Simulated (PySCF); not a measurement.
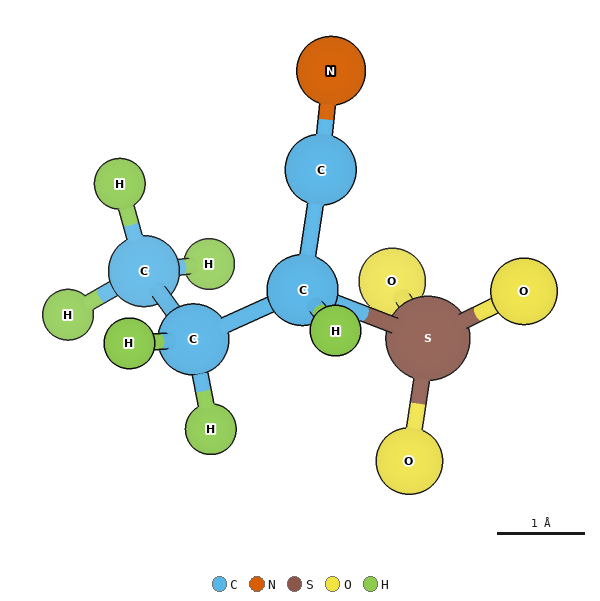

The structure (ball-and-stick view, seen at a tilt). Bond lengths as drawn: C–C 1.40 to 1.52 Å, C–H 1.09 to 1.10 Å, C–N 1.15 Å, C–S 2.00 Å and O–S 1.43 Å.

## EPR calculation, with input and output: C4H6NO3S

System: C4H6NO3S, multiplicity 2.
Method: UKS B3LYP, pcH-1 on C H N O S, non-relativistic, mean-field spin-orbit, GIAO (PySCF 2.14.0).

It belongs to a series of runs on one base structure; here: H removed from O.

Input:
```
{"job": {"kind": "epr", "basis": "pcH-1"}, "charge": 0, "multiplicity": 2}
C      1.616332    -0.189692     0.585368
C      0.868561    -0.083599    -0.730704
C     -0.465406     0.574880    -0.623872
C     -0.666234     1.552045     0.364880
N     -0.783413     2.377401     1.152700
S     -1.687739    -0.819677     0.113873
O     -1.089619    -1.067975     1.390858
O     -1.486385    -1.804569    -0.907824
O     -2.899410    -0.061324     0.066134
H      2.546468    -0.734368     0.447557
H      1.839918     0.795204     0.990802
H      1.001597    -0.721495     1.310934
H      1.464878     0.493601    -1.453620
H      0.721336    -1.074631    -1.171223
H     -0.985297     0.772189    -1.557776
```

The first line tells a small driver script what to run in PySCF; the rest is the geometry in Å.

Run on 1 CPU thread, shared host.

Launched with:
```bash
OMP_NUM_THREADS=1 python <driver script> task.json out
```

What the program printed:
```
UKS, coarse grid
  cycle   1  E = -834.10868770  |g| = 1.04e+00
  cycle   2  E = -832.55784821  |g| = 2.26e+00
  cycle   3  E = -834.44899463  |g| = 2.92e-01
  cycle   4  E = -834.47890050  |g| = 1.75e-01
  cycle   5  E = -834.48759579  |g| = 1.12e-01
  cycle   6  E = -834.49302638  |g| = 1.09e-02
  cycle   7  E = -834.49309196  |g| = 7.97e-03
  cycle   8  E = -834.49311342  |g| = 6.27e-03
  cycle   9  E = -834.49312924  |g| = 2.27e-03
  cycle  10  E = -834.49313327  |g| = 7.06e-04
UKS, final grid
  cycle   1  E = -834.49322860  |g| = 9.13e-04
  cycle   2  E = -834.49322781  |g| = 1.95e-03
  cycle   3  E = -834.49322935  |g| = 3.78e-04
  cycle   4  E = -834.49322949  |g| = 1.68e-04
  cycle   5  E = -834.49322976  |g| = 1.18e-04
  cycle   6  E = -834.49322980  |g| = 6.69e-05
  cycle   7  E = -834.49322983  |g| = 5.60e-05
  cycle   8  E = -834.49322985  |g| = 4.34e-05
  cycle   9  E = -834.49322987  |g| = 1.36e-05
  cycle  10  E = -834.49322987  |g| = 1.13e-05
E = -834.49322987 Eh   <S^2> = 0.7575 (exact 0.7500)
g shifts (ppm)      1          2          3
  rmc          -229       -229       -229
  gc             36         29         11
  oz_so        3797       5079       8573
  total        3604       4879       8355
hyperfine (MHz)  atom isotope    a_iso     a_fc   dipolar eigenvalues
    0   13C      -1.36      -1.37     -1.40     -0.06      1.45
    1   13C     -12.84     -12.87     -4.21     -3.66      7.87
    2   13C      61.77      61.86    -38.79    -38.53     77.32
    3   13C     -23.29     -23.32    -10.45     -2.32     12.77
    4   14N       4.26       4.24    -10.21     -8.21     18.42
    5   33S     -33.90     -34.05     -0.74     -0.22      0.96
    6   17O      -4.03      -3.39    -43.90     21.69     22.21
    7   17O      -1.55      -0.80    -45.25     22.14     23.11
    8   17O      -1.77      -0.97    -48.11     23.72     24.39
    9    1H       1.93       1.93     -1.37     -1.06      2.43
   10    1H       1.17       1.17     -1.61     -0.77      2.38
   11    1H      19.00      19.00     -3.05      0.14      2.90
   12    1H     126.21     126.20     -4.52     -1.41      5.93
   13    1H      35.95      35.95     -4.23     -1.76      5.99
   14    1H     -12.05     -12.05    -16.85     -2.13     18.98
```

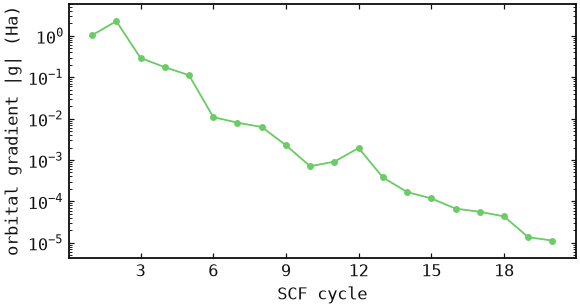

Convergence of the self-consistent field: orbital gradient |g| against the SCF cycle. All cycles printed in the log are drawn one after another.

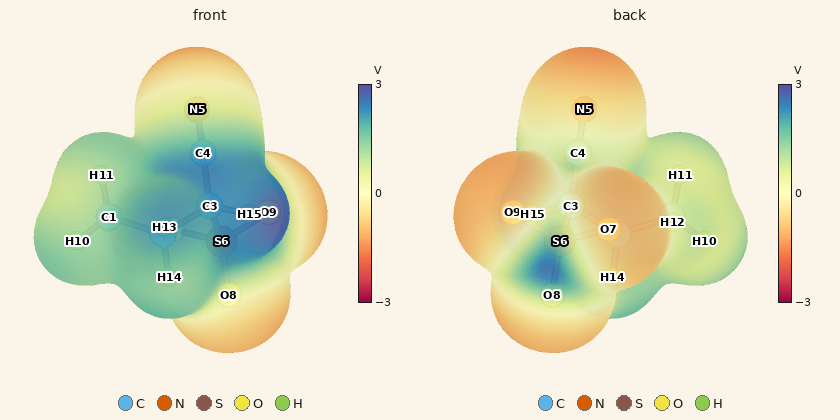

The electrostatic potential painted on the density surface at 0.004 e/bohr³, seen at a tilt and from behind; red is negative and blue positive.

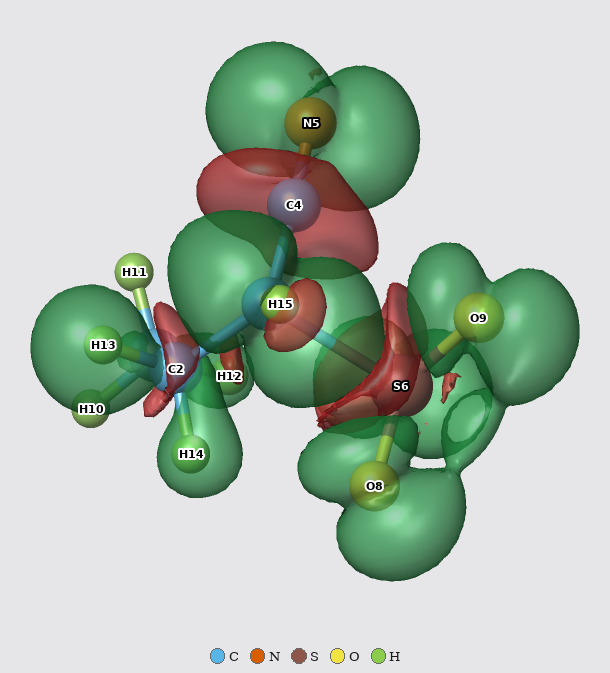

Isosurfaces of the spin density at +0.005 (green) and −0.005 e/Å³ (red), seen at a tilt. The unpaired spin (1 electron) lies mostly on C3 (about 0.3), N5 (about 0.2), O9 (about 0.1), O8 (about 0.1) and O7 (about 0.1), in electrons by Hirshfeld's partition.

Key numbers:

| quantity | value |
| --- | --- |
| outcome | converged |
| total energy | −834.493230 hartree |
| ⟨S²⟩ | 0.758 |
| isotropic g | 2.0079 |
| wall time | 2.3 min |
| peak memory | 1 GiB |

Hardware used: one thread of Arm Neoverse V2. The machine was shared with other jobs.
